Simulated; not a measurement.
# Stanene monolayer from above and from the side

Stanene monolayer; a = 4.643 Å in the plane. This is the relaxed structure, by PBE with D3(BJ) dispersion.

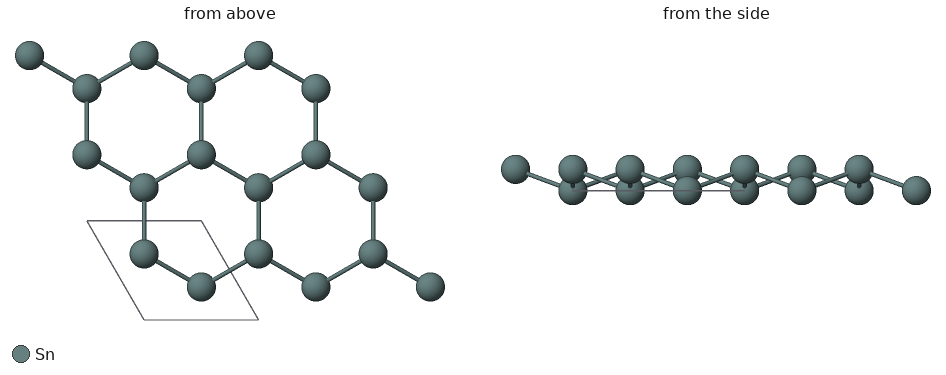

The atoms lie in two planes 0.86 Å apart, so the sheet is buckled. Each Sn has three Sn neighbours, 2.82 Å away, in a flat triangle.

Cost of the run (cell relaxation, PBE-D3(BJ), Sn, 2 atoms, k-mesh 12×12×1, cutoff 420 eV): 10 s of wall time on 2 threads of AMD EPYC 9R45 (Zen 5), shared host.
